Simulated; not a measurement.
## Cs on W(100): change of the work function

How does one ordered layer of Cs (hollow site) change the work function of W(100), and what dipole does each adsorbate carry?

Program: an electronic-structure code. Level of theory: plane-wave DFT, PBE, built-in PAW. Results are calculated unless marked as measured.

### Step 1. The structure

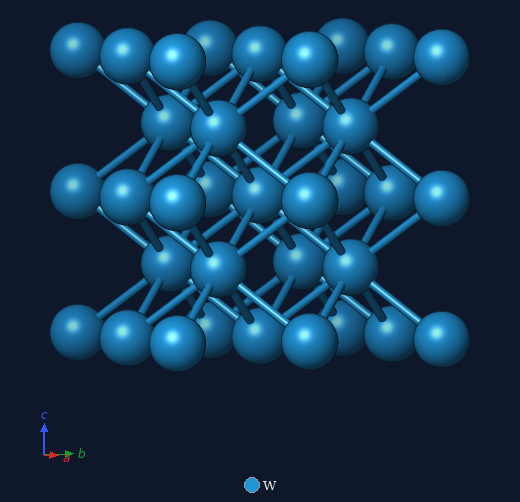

The starting structure, seen from the side, with the c axis up (tungsten blue). 2×2×1 cells are drawn. Some periodic images of atoms are drawn too.

The cell holds 5 atoms: 5 W. Cell: a = 3.160 Å, b = 3.160 Å, c = 24.320 Å, α = 90.0°, β = 90.0°, γ = 90.0°. Vacuum lies along c.

### Step 2. The clean slab

The bare slab comes first, as the zero from which every change is counted. The two lowest layers are held at bulk places and the upper ones relax. The dipole correction removes the false field that a one-sided slab makes across the periodic vacuum, so each face gets a flat vacuum level of its own.

File input.yaml:

```yaml
crystal:
  lattice:
    - [3.16, 0.0, 0.0]
    - [0.0, 3.16, 0.0]
    - [0.0, 0.0, 24.32]
  atoms:
    - { symbol: W, position: [0.0, 0.0, 0.3700657895] }
    - { symbol: W, position: [0.5, 0.5, 0.4350328947] }
    - { symbol: W, position: [0.0, 0.0, 0.5] }
    - { symbol: W, position: [0.5, 0.5, 0.5649671053] }
    - { symbol: W, position: [0.0, 0.0, 0.6299342105] }
kpoints:
  mp_grid: { grid: [12, 12, 1] }
hamiltonian:
  xc: pbe
scf:
  occupations: { method: fermi_dirac, width: 0.1 }
  convergence: { dr2_threshold: 1.0e-08 }
efield:
  axis: 3
  dipole_correction: true
  ramp_position: 0.97
  ramp_width: 0.06
relax:
  f_tol: 0.02
  max_steps: 60
  constraints: [{ sites: [0, 1] }]
output:
  write_potential: true
  write_density: true
  volumetric_format: npy
```

On the command line:

```console
$ dft run input.yaml --threads 4 --pin off --max-ram 6144MiB --backend cpu --events-out ev --progress --plain --runs-dir out
```

Numbers of over 12 decimals in the logs are rounded to 6 here.

The log of the run:

```text
Engine: dft, x86_64-unknown-linux-gnu
Pseudopotentials: kind: paw
Pseudopotential: W, paw, valence charge 14, recommended cutoff 420 eV (normal), W.paw
Functional definition: PBE
  parameter kappa = 0.804
  parameter beta = 0.066725
  exchange = pbe_x(kappa = kappa, mu = beta*pi^2/3)
  correlation = pbe_c(beta = beta)
Crystal: 5 atoms, lattice volume = 242.850 Å³
Basis set: ecut = 420 eV, 4785 PW (Γ), exchange–correlation on 48×48×360 points (8 copies of the dense FFT grid, shifted against one another)
Bands: 42, of which v1, the nominal top of the filled ones, is band 35 counted from 1 (34 counted from 0)
Symmetry: 8 space group operations
k-points: 28 of 144
Non-local potential: W, projectors of the file, l = 0: 3, l = 1: 2, l = 2: 2, l = 3: 1
PAW form: soft (Blöchl's): semilocal exchange-correlation on the pseudo side does not see the compensation charge
PAW one-centre angular grid: W, 590 points (default); XC on 64 Gauss nodes
Initial density: superposition of atomic densities (neutral atoms: chi_scale 0, normalization atom), corrected by the library's trained network
Initial wavefunctions: pseudopotential atomic-orbital guess
Functional: x = pbe(κ = 0.804, μ = 0.219515), c = pbe(β = 0.066725)
SCF iter   1: F=—  HF=-51918.951096 eV  |F-HF|=—  |Δ(HF+E_count)|=         —  Δρ=5.95e-3  dr2=2.55e-1  ethr=1.77e-3  p=0.000 e·Å  D=1.75e-13 V/Å  ΔV_dip=-0.00 eV  dr2_dipole=1.36e-7  V_vac-E_F(+/−)=4.35/4.35 eV  ⟨swp⟩=8.6  Hψ=5700  notcnv=0
efield: sawtooth ramp at fractional position 0.9700 (set: `efield.ramp_position`, or a place that a band, a saddle search or an elastic batch's reference lends), width 0.0600; the density the first Hamiltonian is built on has a dipole p = 0.000 e·Å; the dipole correction subtracts the counter field D = 1.75e-13 V/Å, which shifts the + side's vacuum level by -0.00 eV against the − side's; the planar-averaged density in the ramp window peaks in size at 1.3e-5 e/Å³
preconditioner: auto → LDOS  [metal: Δε(μ)=0.012 eV  Ē_g=4.218 eV  σ=0.100 eV  W_gap=0.03  n_scr=44 (ndim 8)  ℏωp=13.1 eV  f_vac=0.578  D(μ)=6.08/eV (n_scr^D=36)  β→1.0]
SCF iter   2: F=—  HF=-51918.934205 eV  |F-HF|=—  |Δ(HF+E_count)|=   1.69e-2  Δρ=4.40e-3  dr2=1.09e-1  ethr=3.64e-4  p=0.000 e·Å  D=4.17e-6 V/Å  ΔV_dip=-0.00 eV  dr2_dipole=3.08e-7  V_vac-E_F(+/−)=4.26/4.26 eV  ⟨swp⟩=2.3  Hψ=2028  notcnv=0
SCF iter   3: F=—  HF=-51918.923000 eV  |F-HF|=—  |Δ(HF+E_count)|=   1.12e-2  Δρ=1.09e-3  dr2=7.42e-3  ethr=1.56e-4  p=0.000 e·Å  D=2.29e-6 V/Å  ΔV_dip=-0.00 eV  dr2_dipole=1.80e-8  V_vac-E_F(+/−)=4.26/4.26 eV  ⟨swp⟩=2.0  Hψ=1782  notcnv=0
SCF iter   4: F=—  HF=-51918.923163 eV  |F-HF|=—  |Δ(HF+E_count)|=   1.63e-4  Δρ=3.17e-4  dr2=3.30e-4  ethr=1.06e-5  p=0.000 e·Å  D=1.72e-6 V/Å  ΔV_dip=-0.00 eV  dr2_dipole=1.10e-9  V_vac-E_F(+/−)=4.24/4.24 eV  ⟨swp⟩=2.3  Hψ=1596  notcnv=0
SCF iter   5: F=—  HF=-51918.923250 eV  |F-HF|=—  |Δ(HF+E_count)|=   8.72e-5  Δρ=1.24e-4  dr2=3.15e-5  ethr=4.72e-7  p=0.000 e·Å  D=1.00e-6 V/Å  ΔV_dip=-0.00 eV  dr2_dipole=1.10e-10  V_vac-E_F(+/−)=4.23/4.23 eV  ⟨swp⟩=3.1  Hψ=2006  notcnv=0
SCF iter   6: F=—  HF=-51918.923288 eV  |F-HF|=—  |Δ(HF+E_count)|=   3.79e-5  Δρ=4.16e-5  dr2=4.77e-6  ethr=4.50e-8  p=0.000 e·Å  D=2.04e-7 V/Å  ΔV_dip=-0.00 eV  dr2_dipole=2.62e-12  V_vac-E_F(+/−)=4.23/4.23 eV  ⟨swp⟩=2.6  Hψ=2048  notcnv=0
SCF iter   7: F=—  HF=-51918.923579 eV  |F-HF|=—  |Δ(HF+E_count)|=   2.92e-4  Δρ=1.09e-5  dr2=2.41e-7  ethr=6.81e-9  p=0.000 e·Å  D=5.52e-8 V/Å  ΔV_dip=-0.00 eV  dr2_dipole=5.97e-12  V_vac-E_F(+/−)=4.23/4.23 eV  ⟨swp⟩=3.0  Hψ=2272  notcnv=0
SCF iter   8: F=—  HF=-51918.923580 eV  |F-HF|=—  |Δ(HF+E_count)|=   8.24e-7  Δρ=2.94e-6  dr2=3.53e-8  ethr=3.45e-10  p=0.000 e·Å  D=1.23e-9 V/Å  ΔV_dip=-0.00 eV  dr2_dipole=2.46e-13  V_vac-E_F(+/−)=4.23/4.23 eV  ⟨swp⟩=3.1  Hψ=2338  notcnv=0
SCF iter   9: F=-51918.923580 eV  HF=-51918.923580 eV  |F-HF|=8.21e-9  |Δ(HF+E_count)|=   5.96e-8  Δρ=8.66e-7  dr2=5.36e-9  ethr=1.43e-11  p=-0.000 e·Å  D=-1.94e-8 V/Å  ΔV_dip=0.00 eV  dr2_dipole=1.36e-12  V_vac-E_F(+/−)=4.23/4.23 eV  ⟨swp⟩=11.4  Hψ=9033  notcnv=0
SCF 1 converged in 9 iterations: F = -51918.923580 eV  dr2 = 5.36e-9
  greatest PAW one-centre occupation: 1.000 electrons in one spin orbital (limit 2), on the W atom at site 0 (counted from 0), in its partial waves of l = 0
relax step   1: F+E_penalty+E_count = -51918.92358024 eV  Δ(F+E_penalty+E_count) = +0.000e0 eV  max|allowed force component| = 1.592e0 eV/Å  Δτ_max = 0.0000 Å  (9 SCF iters, accepted)
Initial density: handed on by an earlier stage of this run
Initial wavefunctions: those handed on with the density
SCF iter   1: F=—  HF=-51918.860676 eV  |F-HF|=—  |Δ(HF+E_count)|=         —  Δρ=1.54e-2  dr2=6.16e0  ethr=3.10e-3  p=-0.000 e·Å  D=-1.58e-7 V/Å  ΔV_dip=0.00 eV  dr2_dipole=1.87e0  V_vac-E_F(+/−)=4.30/4.30 eV  ⟨swp⟩=6.5  Hψ=3751  notcnv=0
efield: sawtooth ramp at fractional position 0.9700 (set: `efield.ramp_position`, or a place that a band, a saddle search or an elastic batch's reference lends), width 0.0600; the density the first Hamiltonian is built on has a dipole p = -0.000 e·Å; the dipole correction subtracts the counter field D = -1.58e-7 V/Å, which shifts the + side's vacuum level by +0.00 eV against the − side's; the planar-averaged density in the ramp window peaks in size at 1.5e-6 e/Å³
preconditioner: auto → LDOS  [metal: Δε(μ)=0.006 eV  Ē_g=4.379 eV  σ=0.100 eV  W_gap=0.01  n_scr=44 (ndim 8)  ℏωp=13.1 eV  f_vac=0.587  D(μ)=5.24/eV (n_scr^D=14)  β→1.0]
SCF iter   2: F=—  HF=-51918.713987 eV  |F-HF|=—  |Δ(HF+E_count)|=   1.47e-1  Δρ=5.16e-3  dr2=4.47e-1  ethr=3.10e-3  p=0.010 e·Å  D=7.11e-3 V/Å  ΔV_dip=-0.17 eV  dr2_dipole=4.53e-2  V_vac-E_F(+/−)=4.02/4.20 eV  ⟨swp⟩=2.5  Hψ=1825  notcnv=0
SCF iter   3: F=—  HF=-51918.691291 eV  |F-HF|=—  |Δ(HF+E_count)|=   2.27e-2  Δρ=2.17e-3  dr2=7.74e-2  ethr=6.38e-4  p=0.001 e·Å  D=9.34e-4 V/Å  ΔV_dip=-0.02 eV  dr2_dipole=4.37e-3  V_vac-E_F(+/−)=4.21/4.23 eV  ⟨swp⟩=2.5  Hψ=1825  notcnv=0
SCF iter   4: F=—  HF=-51918.684661 eV  |F-HF|=—  |Δ(HF+E_count)|=   6.63e-3  Δρ=4.62e-4  dr2=2.96e-3  ethr=1.11e-4  p=0.004 e·Å  D=2.87e-3 V/Å  ΔV_dip=-0.07 eV  dr2_dipole=7.96e-4  V_vac-E_F(+/−)=4.16/4.23 eV  ⟨swp⟩=2.2  Hψ=1741  notcnv=0
SCF iter   5: F=—  HF=-51918.684364 eV  |F-HF|=—  |Δ(HF+E_count)|=   2.97e-4  Δρ=1.49e-4  dr2=1.60e-4  ethr=4.23e-6  p=0.004 e·Å  D=3.15e-3 V/Å  ΔV_dip=-0.08 eV  dr2_dipole=3.00e-6  V_vac-E_F(+/−)=4.15/4.23 eV  ⟨swp⟩=2.4  Hψ=1933  notcnv=0
[...]
SCF iter   5: F=—  HF=-51919.034444 eV  |F-HF|=—  |Δ(HF+E_count)|=   9.55e-5  Δρ=1.12e-4  dr2=5.69e-5  ethr=4.38e-7  p=0.007 e·Å  D=5.15e-3 V/Å  ΔV_dip=-0.13 eV  dr2_dipole=1.35e-6  V_vac-E_F(+/−)=4.13/4.25 eV  ⟨swp⟩=3.0  Hψ=2336  notcnv=0
SCF iter   6: F=—  HF=-51919.034436 eV  |F-HF|=—  |Δ(HF+E_count)|=   8.51e-6  Δρ=3.86e-5  dr2=9.60e-6  ethr=8.13e-8  p=0.007 e·Å  D=5.01e-3 V/Å  ΔV_dip=-0.12 eV  dr2_dipole=2.38e-6  V_vac-E_F(+/−)=4.13/4.25 eV  ⟨swp⟩=2.0  Hψ=1754  notcnv=0
SCF iter   7: F=—  HF=-51919.034732 eV  |F-HF|=—  |Δ(HF+E_count)|=   2.97e-4  Δρ=1.68e-5  dr2=1.14e-6  ethr=1.37e-8  p=0.006 e·Å  D=4.83e-3 V/Å  ΔV_dip=-0.12 eV  dr2_dipole=2.79e-7  V_vac-E_F(+/−)=4.13/4.25 eV  ⟨swp⟩=2.3  Hψ=1674  notcnv=0
SCF iter   8: F=—  HF=-51919.034732 eV  |F-HF|=—  |Δ(HF+E_count)|=   3.20e-7  Δρ=6.21e-6  dr2=1.03e-7  ethr=1.62e-9  p=0.006 e·Å  D=4.79e-3 V/Å  ΔV_dip=-0.12 eV  dr2_dipole=1.64e-10  V_vac-E_F(+/−)=4.13/4.25 eV  ⟨swp⟩=2.5  Hψ=1992  notcnv=0
SCF iter   9: F=—  HF=-51919.034733 eV  |F-HF|=—  |Δ(HF+E_count)|=   1.32e-7  Δρ=2.56e-6  dr2=3.69e-8  ethr=1.43e-11  p=0.006 e·Å  D=4.77e-3 V/Å  ΔV_dip=-0.12 eV  dr2_dipole=6.28e-10  V_vac-E_F(+/−)=4.13/4.25 eV  ⟨swp⟩=12.2  Hψ=9834  notcnv=0
SCF iter  10: F=-51919.034733 eV  HF=-51919.034733 eV  |F-HF|=8.20e-9  |Δ(HF+E_count)|=   8.29e-9  Δρ=7.82e-7  dr2=2.92e-9  ethr=1.43e-11  p=0.006 e·Å  D=4.77e-3 V/Å  ΔV_dip=-0.12 eV  dr2_dipole=2.49e-11  V_vac-E_F(+/−)=4.13/4.25 eV  ⟨swp⟩=9.2  Hψ=8754  notcnv=0
SCF 3 converged in 10 iterations: F = -51919.034733 eV  dr2 = 2.92e-9
relax step   3: F+E_penalty+E_count = -51919.03473260 eV  Δ(F+E_penalty+E_count) = -1.112e-1 eV  max|allowed force component| = 2.016e-1 eV/Å  Δτ_max = 0.0990 Å  (10 SCF iters, accepted)
SCF iter   1: F=—  HF=-51919.036585 eV  |F-HF|=—  |Δ(HF+E_count)|=         —  Δρ=7.31e-4  dr2=7.74e-3  ethr=3.62e-4  p=0.006 e·Å  D=4.77e-3 V/Å  ΔV_dip=-0.12 eV  dr2_dipole=1.41e-3  V_vac-E_F(+/−)=4.13/4.25 eV  ⟨swp⟩=1.9  Hψ=1723  notcnv=0
efield: sawtooth ramp at fractional position 0.9700 (set: `efield.ramp_position`, or a place that a band, a saddle search or an elastic batch's reference lends), width 0.0600; the density the first Hamiltonian is built on has a dipole p = 0.006 e·Å; the dipole correction subtracts the counter field D = 4.77e-3 V/Å, which shifts the + side's vacuum level by -0.12 eV against the − side's; the planar-averaged density in the ramp window peaks in size at 2.1e-6 e/Å³
preconditioner: auto → LDOS  [metal: Δε(μ)=0.017 eV  Ē_g=4.256 eV  σ=0.100 eV  W_gap=0.04  n_scr=44 (ndim 8)  ℏωp=13.1 eV  f_vac=0.581  D(μ)=6.09/eV (n_scr^D=36)  β→1.0]
SCF iter   2: F=—  HF=-51919.036460 eV  |F-HF|=—  |Δ(HF+E_count)|=   1.25e-4  Δρ=4.41e-4  dr2=2.28e-3  ethr=1.11e-5  p=0.006 e·Å  D=4.44e-3 V/Å  ΔV_dip=-0.11 eV  dr2_dipole=2.62e-5  V_vac-E_F(+/−)=4.14/4.25 eV  ⟨swp⟩=2.0  Hψ=1771  notcnv=0
SCF iter   3: F=—  HF=-51919.036277 eV  |F-HF|=—  |Δ(HF+E_count)|=   1.83e-4  Δρ=1.27e-4  dr2=1.73e-4  ethr=3.26e-6  p=0.006 e·Å  D=4.65e-3 V/Å  ΔV_dip=-0.11 eV  dr2_dipole=2.40e-8  V_vac-E_F(+/−)=4.14/4.25 eV  ⟨swp⟩=2.1  Hψ=1634  notcnv=0
SCF iter   4: F=—  HF=-51919.036254 eV  |F-HF|=—  |Δ(HF+E_count)|=   2.39e-5  Δρ=2.81e-5  dr2=2.75e-6  ethr=2.47e-7  p=0.006 e·Å  D=4.59e-3 V/Å  ΔV_dip=-0.11 eV  dr2_dipole=2.07e-8  V_vac-E_F(+/−)=4.14/4.25 eV  ⟨swp⟩=3.1  Hψ=1951  notcnv=0
SCF iter   5: F=—  HF=-51919.036537 eV  |F-HF|=—  |Δ(HF+E_count)|=   2.84e-4  Δρ=1.20e-5  dr2=5.50e-7  ethr=3.93e-9  p=0.006 e·Å  D=4.56e-3 V/Å  ΔV_dip=-0.11 eV  dr2_dipole=7.34e-9  V_vac-E_F(+/−)=4.14/4.25 eV  ⟨swp⟩=2.9  Hψ=2275  notcnv=0
SCF iter   6: F=—  HF=-51919.036538 eV  |F-HF|=—  |Δ(HF+E_count)|=   4.48e-7  Δρ=5.05e-6  dr2=1.34e-7  ethr=7.86e-10  p=0.006 e·Å  D=4.56e-3 V/Å  ΔV_dip=-0.11 eV  dr2_dipole=2.26e-9  V_vac-E_F(+/−)=4.14/4.25 eV  ⟨swp⟩=2.3  Hψ=1807  notcnv=0
SCF iter   7: F=—  HF=-51919.036538 eV  |F-HF|=—  |Δ(HF+E_count)|=   1.56e-7  Δρ=1.70e-6  dr2=1.87e-8  ethr=1.91e-10  p=0.006 e·Å  D=4.56e-3 V/Å  ΔV_dip=-0.11 eV  dr2_dipole=2.65e-10  V_vac-E_F(+/−)=4.14/4.25 eV  ⟨swp⟩=2.4  Hψ=1681  notcnv=0
SCF iter   8: F=-51919.036538 eV  HF=-51919.036538 eV  |F-HF|=8.22e-10  |Δ(HF+E_count)|=   2.06e-8  Δρ=2.86e-7  dr2=4.82e-10  ethr=1.43e-11  p=0.006 e·Å  D=4.56e-3 V/Å  ΔV_dip=-0.11 eV  dr2_dipole=4.91e-11  V_vac-E_F(+/−)=4.14/4.25 eV  ⟨swp⟩=11.2  Hψ=8810  notcnv=0
SCF 4 converged in 8 iterations: F = -51919.036538 eV  dr2 = 4.82e-10
relax step   4: F+E_penalty+E_count = -51919.03653794 eV  Δ(F+E_penalty+E_count) = -1.805e-3 eV  max|allowed force component| = 1.013e-2 eV/Å  Δτ_max = 0.0132 Å  (8 SCF iters, accepted)
NSCF: frozen V_eff on 28 k-points
the band table was solved once a step of the walk had ended and its energy, with any forces and stress, was formed, with the checks that follow a solve (5699 applications of the Hamiltonian). They found nothing against the state; the energy, forces and stress were not computed again (output.eigenvalues in the input reference)
WARN: The output density's exchange-correlation potential varies sharply where the density is thin. Do not read a vacuum level from v_tot or v_xc, or from such a field of the output density. On a cell that repeats whose density bears no net charge and no dipole along the vacuum's axis use v_es (v_loc + v_h of the components); under efield.dipole_correction with no amplitude use v_es + v_field, which holds any externa [...]
SCF converged after 8 iterations
Free energy (F): -51919.036538 eV
Harris-Foulkes:  -51919.036538 eV  (|F-HF|=8.22e-10)
Internal energy: -51918.841452 eV  (E = F + TS)
E sigma→0 (E₀):  -51918.938995 eV
Entropy (-TS):   -0.195086 eV (-39.017 meV/atom)
Fermi energy:    4.625999 eV
Dipole field:    D = 0.004553 V/Å  (p = 0.006111 e·Å, saw-weighted, corrected)
Work function:   Φ+ = 4.1402 eV   Φ− = 4.2509 eV
Levels:          The Fermi level and band energies are counted from a zero that moves with the ramp; work functions are not
--- Per-component energies (eV) ---
  E_band       = -1645.874116
  E_kinetic    = 2239.392052
  E_local      = -86026.431522  (includes V_loc(G=0)·N_el)
  E_nonlocal   = 8.030762
  E_hartree    = 41971.393688
  E_xc         = -1327.462600
  E_vxc        = -1184.410985  (∫ρ·V_xc dr)
  E_paw        = -42812.968297  (= ΣΔE_a)
  E_vpaw       = -625.239658  (= ΣTr[D̂ρ^β])
  E_aug_tail   = -0.000292  (compensation charges beyond the density's cutoff)
  E_efield     = 0.000014  (sawtooth field / dipole correction)
  E_vefield    = 0.001484  (∫n·V_field dr)
  E_ewald      = 34029.204743
  E_smearing   = -0.195086  (= −TS)
  E_closure    = -0.000000  (closes the sum)
  Σ components = -51919.036538   (vs F -51919.036538, Δ=0.00e0)
--- Forces (eV/Å), atoms counted from 1 ---
  atom   1  W      0.00000000    -0.00000000     1.17619821
  atom   2  W     -0.00000000     0.00000000    -1.16365804
  atom   3  W      0.00000000     0.00000000     0.00643864
  atom   4  W     -0.00000000    -0.00000000    -0.00883332
  atom   5  W     -0.00000000     0.00000000    -0.01013388
  max |Σ_I F_I| component: 1.16e-5 eV/Å
--- Band table (eV; the first three rows and the last of 28) ---
  k-point 0: bands = [... 31 lower, 3.9668, 3.9668, 4.2629, 4.3964, 4.5526, 4.7209, 4.7256, 4.7256, ... 3 higher]
  k-point 1: bands = [... 31 lower, 3.9951, 4.0760, 4.0848, 4.3099, 4.4402, 4.6657, 5.2346, 5.2855, ... 3 higher]
  k-point 2: bands = [... 31 lower, 3.8308, 3.8974, 3.9275, 4.0569, 4.7980, 5.0730, 5.4757, 5.6383, ... 3 higher]
  k-point 27: bands = [... 31 lower, 3.6812, 3.6812, 6.3929, 6.3929, 6.4506, 6.5904, 7.0051, 7.0051, ... 3 higher]
--- Relaxed structure (4 steps of the walk, 3 accepted, 0 SCFs on fresh bases) ---
  F+E_penalty+E_count = -51919.03653794 eV   max|allowed force component| = 1.013e-2 eV/Å
  atoms:
    - { symbol: W, position: [0.0, 0.0, 0.3700657895] }
    - { symbol: W, position: [0.500000, 0.500000, 0.435033] }
    - { symbol: W, position: [0, 0, 0.499966] }
    - { symbol: W, position: [0.500000, 0.500000, 0.567590] }
    - { symbol: W, position: [-5.27492653812538e-18, 0, 0.626407] }
```

The job ended after 8.2 s (4 threads of AMD EPYC 9R45 (Zen 5), shared host; peak memory 0.68 GiB).

Step by step:

| step | energy less that of the first step (eV) | largest force component (eV/Å) |
| --- | --- | --- |
| 1 | 0.0000 | 1.5923 |
| 2 | 0.2389 | 2.9711 |
| 3 | -0.1112 | 0.2016 |
| 4 | -0.1130 | 0.0101 |

Relaxation step 2 was tried and not accepted.

The run keeps the 8 symmetry operations that it works with, so distortions that break them were not tested.

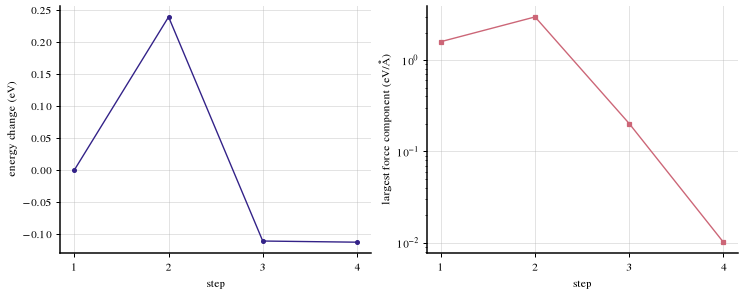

Energy and largest force along the relaxation.

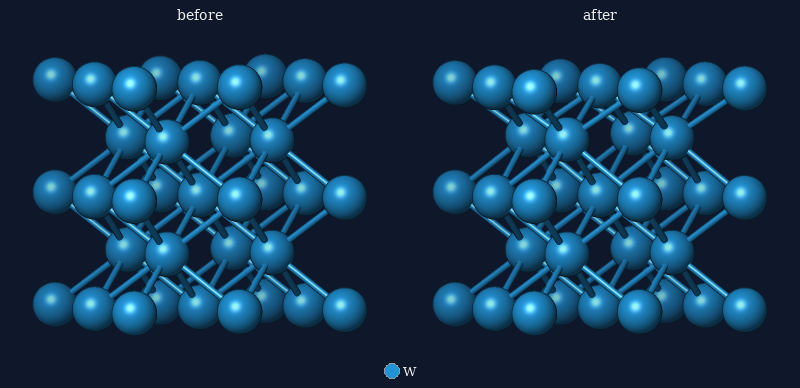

The structure before and after the relaxation, drawn at the same scale.

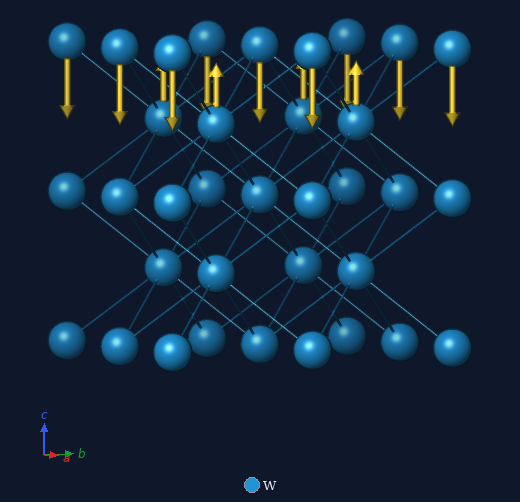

Displacements in the relaxation, exaggerated; the longest in the cell stands for 0.09 Å. 2×2×1 cells are drawn. Some periodic images of atoms are drawn too.

The atoms that moved most (Å):

| atom | dx | dy | dz | length |
| --- | --- | --- | --- | --- |
| W5 | 0.000 | 0.000 | -0.086 | 0.086 |
| W4 | 0.000 | 0.000 | 0.064 | 0.064 |

The relaxed structure:

```xyz
5
Lattice="3.1600 0.0000 0.0000 0.0000 3.1600 0.0000 0.0000 0.0000 24.3200" Properties=species:S:1:pos:R:3
W     0.0000    0.0000    9.0000
W     1.5800    1.5800   10.5800
W     0.0000    0.0000   12.1592
W     1.5800    1.5800   13.8038
W     0.0000    0.0000   15.2342
```

This step gave:

* energy at zero smearing: -51918.9390 eV
* work function, upper face: 4.140 eV
* work function, lower face: 4.251 eV
* dipole along the normal: 0.006111 e·Å
* step between the vacuum levels: -0.1107 eV

Running mean over 1.58 Å of the planar mean; the ramp of the sawtooth is left out. Electron's electrostatic potential energy less the Fermi level against z:

| z (Å) | electron's electrostatic potential energy less the Fermi level (eV) |
| --- | --- |
| 4 | 4.25 |
| 6 | 4.16 |
| 8 | -2.58 |
| 10 | -12.4 |
| 12 | -12.6 |
| 14 | -13.4 |
| 16 | -5.21 |
| 18 | 3.99 |
| 20 | 4.14 |

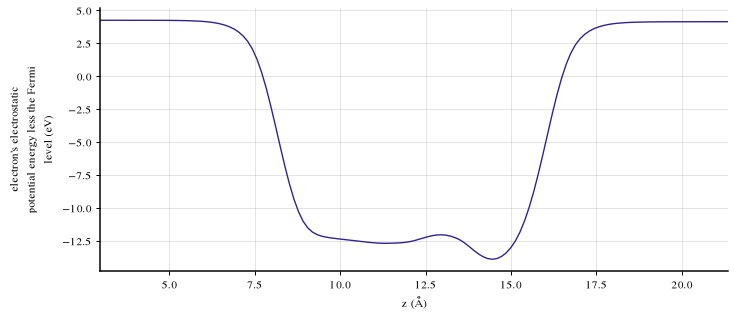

Electron's electrostatic potential energy less the Fermi level against z.

The relaxation took 4 steps and lowered the energy by 0.11 eV; the largest force on the free atoms ends at 0.010 eV/Å.

The work function of the upper face is 4.14 eV.

(Continued in part 2 of 3.)

[Logs are printed without paths, hosts, clocks, repeated set-up lines and the standing remarks that a program may print on its own settings, such as how far it seeks lower states.]

[Hosts, paths, dates, database ids (printed as entryN), source tags and the programs' standing remarks are cut or masked in the printed files.]

[Maps of the electrostatic potential energy from the program leave out the sawtooth potential of an applied field or a dipole correction, so their vacuum need not be flat; planar profiles and work functions include it.]
